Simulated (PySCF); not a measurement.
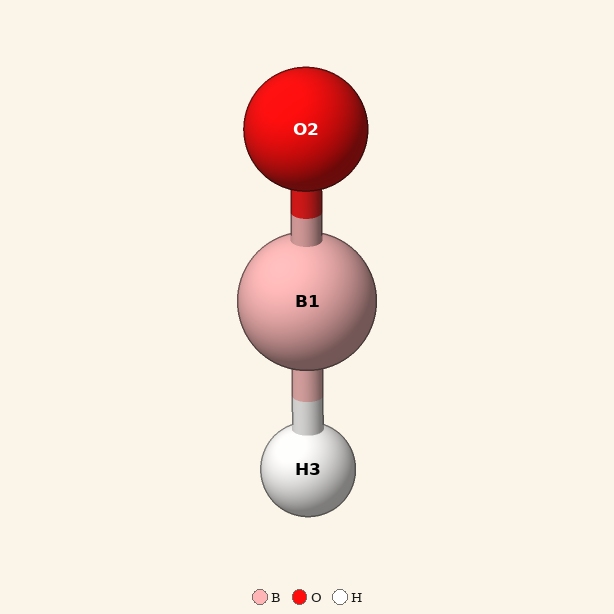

Numbered structure. Computed geometry: PBE0-D4/def2-TZVP optimisation. No frequency run is at hand to confirm it as a minimum.

Estimate the angles O2–B1–H3.

```csv
angle,degrees
O2–B1–H3,180.0
```

Time and hardware: the PBE0-D4/def2-TZVP relaxation behind this (3 atoms in its input) needed 2.7 s of wall time on 4 threads of Arm Neoverse V2. The host was shared with other jobs.
